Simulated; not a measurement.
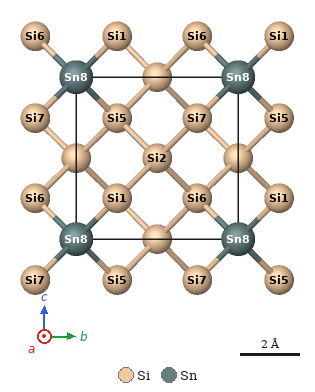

A crystal of Si7Sn (a generated structure, set up in P-43m) (coarse preliminary run), before the relaxation. A ball-and-stick model of the cell of the calculation, seen along the a axis.

These are results of DFT PBEsol, scalar-relativistic, plane waves, PAW, not measurements.

Input
```yaml
crystal:
  lattice:
    - [5.5580082306, 0.0, 0.0]
    - [0.0, 5.5580082306, 0.0]
    - [0.0, 0.0, 5.5580082306]
  atoms:
    - { symbol: Si, position: [0.25261521, 0.25261521, 0.25261521] }
    - { symbol: Si, position: [0.0, 0.5, 0.5] }
    - { symbol: Si, position: [0.5, 0.5, 0.0] }
    - { symbol: Si, position: [0.5, 0.0, 0.5] }
    - { symbol: Si, position: [0.74738479, 0.25261521, 0.74738479] }
    - { symbol: Si, position: [0.74738479, 0.74738479, 0.25261521] }
    - { symbol: Si, position: [0.25261521, 0.74738479, 0.74738479] }
    - { symbol: Sn, position: [0.0, 0.0, 0.0] }
basis:
  ecutwfc: 420
kpoints:
  mp_grid: { grid: [4, 4, 4] }
hamiltonian:
  xc: pbesol
scf:
  occupations: { method: gaussian, width: 0.1 }
output:
  forces: true
  stress: true
  eigenvalues: true
relax:
  adjacent_minimum: "off"
  f_tol: 0.05
  max_steps: 80
  cell: { stress_tol: 0.5 }
```

Launched with:
```bash
dft run input.yaml --threads 4 --pin off --max-ram 12288MiB --backend cpu --events-out ev --progress --plain --runs-dir out
```

**What does the optimiser find from here?**

The largest moves relative to the cell, 0.095 Å, are those of Si1, Si5, Si6 and Si7. Si5 goes along [−1 1 −1]. Sn stays in place. The volume changes by +0.8 %, with a = b = c 5.558 → 5.573 Å (+0.3 %). Some distances before and after: Si1–Sn8 2.432 → 2.534 Å, Si1–Si2 2.398 → 2.376 Å. Bond angles that change, for instance: Si1–Si3–Si6 108.3° → 104.0°, Si2–Si1–Sn8 108.9° → 106.7°, Si2–Si1–Si3 110.0° → 112.1°. The space group stays P-43m (No. 215). Over 2 accepted moves (3 points after the start) the energy falls by 35.2 meV per atom. Largest force component: 0.93 eV/Å at the start, 0.042 eV/Å at the end. The pressure goes from 1.26 to −0.26 GPa. The SCF was repeated once at an unchanged geometry on a basis and grid sized afresh for the cell, which shifted the energy by less than 0.05 meV per atom at most. The run took 4.2 s on 4 threads of Intel(R) Xeon(R) Platinum 8488C (Sapphire Rapids), with other jobs on the host, peak memory 0.52 GiB.

Final geometry:

```xyz
8
Lattice="5.5729 0.0000 0.0000 0.0000 5.5729 0.0000 0.0000 0.0000 5.5729" Properties=species:S:1:pos:R:3 pbc="T T T"
Si    1.4629    1.4629    1.4629
Si    5.5729    2.7865    2.7865
Si    2.7865    2.7865    5.5729
Si    2.7865    5.5729    2.7865
Si    4.1101    1.4629    4.1101
Si    4.1101    4.1101    1.4629
Si    1.4629    4.1101    4.1101
Sn    5.5729    5.5729    5.5729
```

After the run, drawn alike:

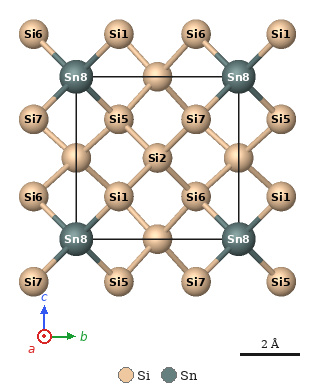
